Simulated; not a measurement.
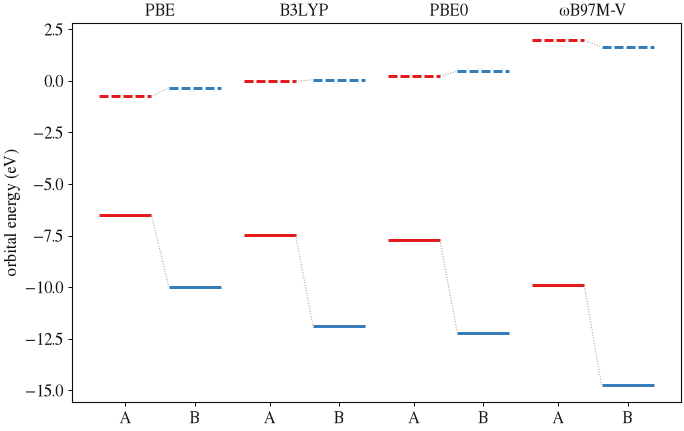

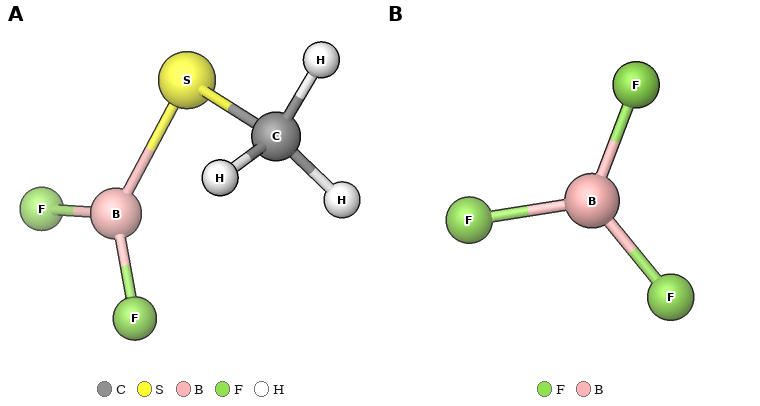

One change: A, CH₃BF₂S (SMILES CSB(F)F), becomes B, BF₃ (SMILES FB(F)F). CH₃S (bound through S) on B is replaced by F. HOMO (solid) and LUMO (dashed) computed in def2-TZVPP at PBE0-D4/def2-TZVP geometries, both minima by their frequencies, gas phase. Empty levels above zero depend strongly on the basis.

What does the change do to HOMO and LUMO?

PBE: the HOMO falls by 3.50 eV, the LUMO rises by 0.42 eV, and the separation goes from 5.73 to 9.65 eV. B3LYP: the HOMO falls by 4.40 eV, the LUMO rises by 0.07 eV, and the separation goes from 7.48 to 11.94 eV. PBE0: the HOMO falls by 4.49 eV, the LUMO rises by 0.23 eV, and the separation goes from 7.96 to 12.68 eV. ωB97M-V: the HOMO falls by 4.84 eV, the LUMO falls by 0.30 eV, and the separation goes from 11.87 to 16.40 eV.

Do the functionals agree on the effect?

Not on every direction; the HOMO shift lies between −4.84 and −3.50 eV and the LUMO shift between −0.30 and 0.42 eV, while the separations themselves differ by up to 6.7 eV between functionals.

Caveats: one conformer of each flexible molecule.
